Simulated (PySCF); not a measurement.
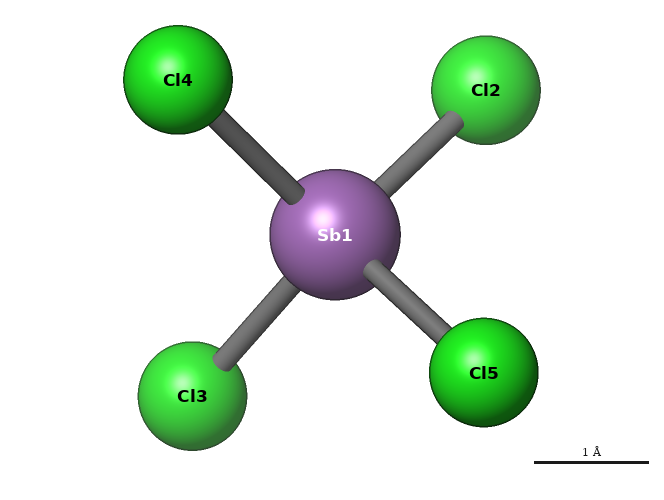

Numbered structure. State: charge +1, singlet. The geometry was computed by an optimisation with B3LYP/def2-SVP with core potentials.

Give the bond lengths.

```csv
bond,length (Å)
Sb1–Cl2,2.296
Sb1–Cl3,2.296
Sb1–Cl4,2.296
Sb1–Cl5,2.296
```

Cost: the calculation behind this (5 atoms in its input) needed 16 s on 4 threads (processor not recorded).
